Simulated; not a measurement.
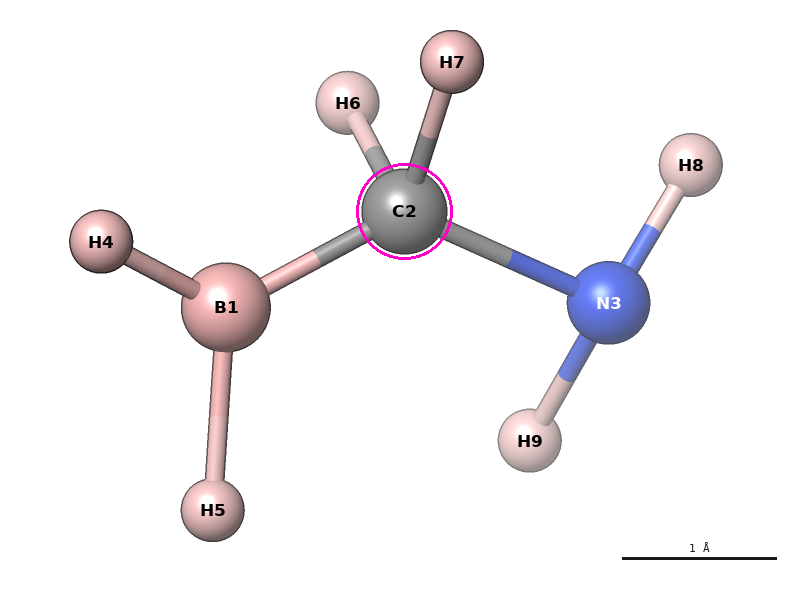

Source: calculation with the program.

Orthographic view. Distant atoms are faded towards the background colour. Geometry: atoms displaced at random (about 0.13 Å) from a stationary point of GFN2-xTB.

Name the neighbours of the circled atom.

Answer. The circled atom is C2; it is bonded to B1, N3, H6, H7.

Which two atoms are farthest apart in space?

Answer. H4 and H8, 4.33 Å.

Of C2 and H6, which is nearer the viewer?

Answer. C2; the bond to H6 points away from the viewer, so it looks shorter than its 1.25 Å.

Cost: the CCSD(T)/def2-TZVPP run behind this (9 atoms in its input) needed 98 s on 4 threads (processor not recorded). The program was a development build.
